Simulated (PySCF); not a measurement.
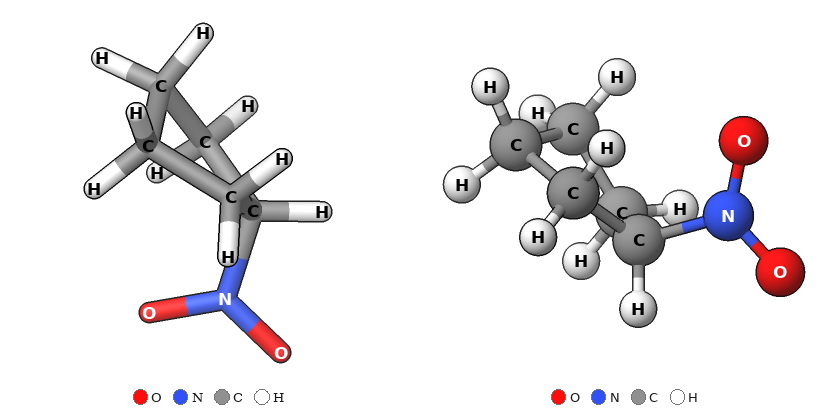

Two views of one molecule.

The computed structure is the end point of a PBE0-D3(BJ)/def2-TZVP optimisation. No frequency run is at hand to confirm it as a minimum.

> What is the molecular formula?

C₅H₉NO₂, 17 atoms: 5 carbon, 9 hydrogen, 1 nitrogen and 2 oxygen.

> Give a SMILES string for it.

O=[N+]([O-])C1CCCC1

The parts below concern this one geometry. Atoms keep their numbers from picture to picture.

### Shape

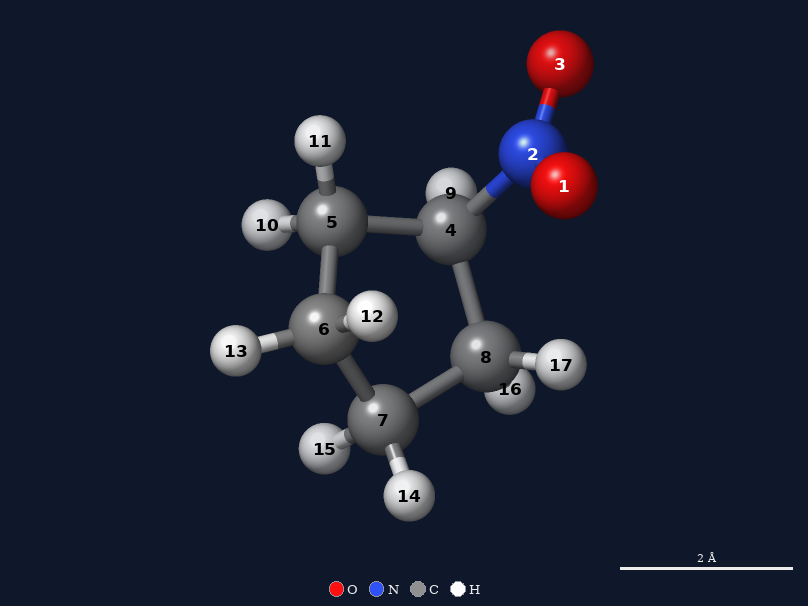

Atoms carry their numbers in the input. No frequency run is at hand to confirm it as a minimum.

Give the bond lengths. Leave out bonds to hydrogen.

| bond | length (Å) | order |
| --- | --- | --- |
| O1–N2 | 1.211 | delocalised |
| N2–O3 | 1.210 | delocalised |
| N2–C4 | 1.506 | single |
| C4–C5 | 1.537 | single |
| C4–C8 | 1.534 | single |
| C5–C6 | 1.523 | single |
| C6–C7 | 1.524 | single |
| C7–C8 | 1.533 | single |

### Ring current

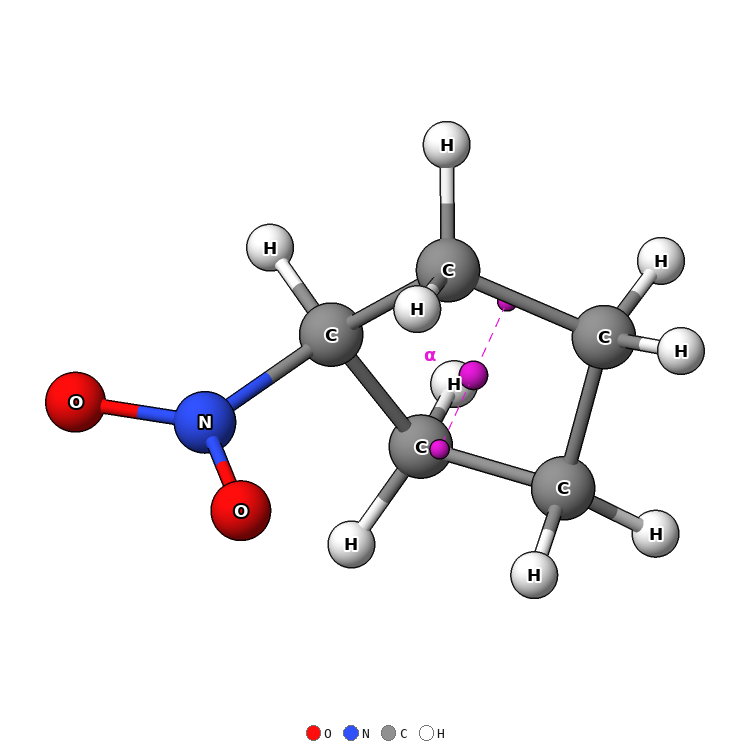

The small points mark where nucleus-independent chemical shifts (NICS) were computed: at the centre of each lettered ring and 1 Å above and below it. No frequency run is at hand to confirm it as a minimum. Level of theory: GIAO PBE0/pcSseg-2 NMR shielding, non-relativistic, gas phase (PySCF 2.14.0).

Give NICS(0), NICS(1) and the out-of-plane component NICS(1)zz for each ring (means of the two sides).

```
ring  members  NICS(0)  NICS(1)  NICS(1)zz
   α       C5     −5.4     −3.6       −5.0
```

Values in ppm.

> What do the values say about the ring currents?

Ring α: weak, as in a non-aromatic ring. NICS is one index among several.

### Levels of theory compared

No frequency run is at hand to confirm it as a minimum. Program: PySCF 2.14.0.

Tabulate HOMO–LUMO gap (eV), HOMO energy (eV) at these levels: B97-2/pcSseg-2; KT3/pcSseg-2; PBE0/pcSseg-2; WP04/pcSseg-2 in chloroform (IEF-PCM); ωB97X-D/pcSseg-2; ωB97X-D/pcSseg-2 in chloroform (IEF-PCM).

```tsv
level	HOMO–LUMO gap (eV)	HOMO energy (eV)
B97-2/pcSseg-2	6.39	−8.14
KT3/pcSseg-2	4.13	−6.81
PBE0/pcSseg-2	6.80	−8.45
WP04/pcSseg-2 in chloroform (IEF-PCM)	5.40	−9.73
ωB97X-D/pcSseg-2	10.60	−10.39
ωB97X-D/pcSseg-2 in chloroform (IEF-PCM)	10.60	−10.54
```

### NMR shielding

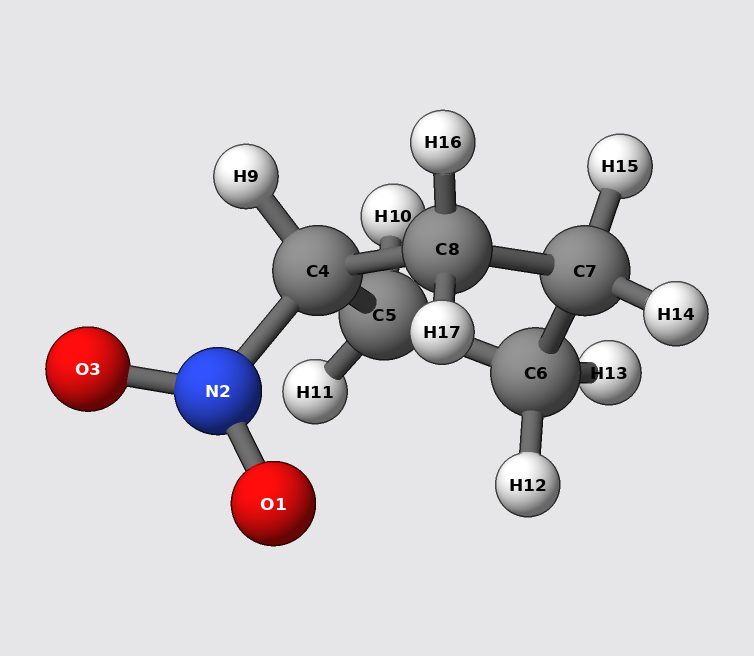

No frequency run is at hand to confirm it as a minimum. Method: GIAO ωB97X-D/pcSseg-2 NMR shielding, non-relativistic, gas phase (PySCF 2.14.0). Principal shieldings σ11 ≤ σ22 ≤ σ33, span Ω = σ33 − σ11, skew κ = 3(σiso − σ22)/Ω.

> Which C atom has the most anisotropic shielding?

C4, with a span of 78 ppm.

Give the shielding tensors of the C atoms.

```tsv
atom	σ11	σ22	σ33	σiso	Ω	κ
C4	63.9	74.7	141.6	93.4	77.7	0.72
C5	119.1	154.3	163.1	145.5	44.0	−0.60
C6	133.2	166.7	170.4	156.8	37.2	−0.80
C7	128.1	163.9	173.9	155.3	45.8	−0.56
C8	125.6	156.1	173.2	151.7	47.6	−0.28
```

Shieldings and span in ppm.

### Quadrupole coupling

No frequency run is at hand to confirm it as a minimum. Electric field gradients from the ground-state density, PBE0/pcSseg-2 (PySCF 2.14.0), non-relativistic apart from any core potentials.

Give the largest field-gradient component, the quadrupole coupling constant and the asymmetry for 17O at O1 (Q = −25.6 mb), 14N at N2 (Q = 20.44 mb), 17O at O3 (Q = −25.6 mb), 2H at H9 (Q = 2.86 mb), 2H at H10 (Q = 2.86 mb), 2H at H11 (Q = 2.86 mb), 2H at H12 (Q = 2.86 mb).

```json
{"atom": "O1", "V_zz (a.u.)": "−2.295", "e²qQ/h (MHz)": "13.80", "η": "0.53"}
{"atom": "N2", "V_zz (a.u.)": "−0.373", "e²qQ/h (MHz)": "−1.79", "η": "0.71"}
{"atom": "O3", "V_zz (a.u.)": "−2.389", "e²qQ/h (MHz)": "14.37", "η": "0.46"}
{"atom": "H9", "V_zz (a.u.)": "0.278", "e²qQ/h (MHz)": "0.187", "η": "0.06"}
{"atom": "H10", "V_zz (a.u.)": "0.279", "e²qQ/h (MHz)": "0.188", "η": "0.02"}
{"atom": "H11", "V_zz (a.u.)": "0.282", "e²qQ/h (MHz)": "0.189", "η": "0.03"}
{"atom": "H12", "V_zz (a.u.)": "0.278", "e²qQ/h (MHz)": "0.187", "η": "0.01"}
```

Wall times with 17 atoms in the input: WP04/pcSseg-2 NMR shielding, 3.4 min; PBE0/pcSseg-2 NMR shielding, 3.9 min; B97-2/pcSseg-2 NMR shielding, 3.9 min; KT3/pcSseg-2 NMR shielding, 4.1 min; wB97X-D/pcSseg-2 NMR shielding (2 runs), 3.9 to 5.1 min each; PBE0-D3(BJ)/def2-TZVP geometry optimisation, 22 min. They ran on 2 threads of Intel Xeon at 2.5 GHz. This isn't a like-for-like benchmark. The hosts were shared, so the times are rough.
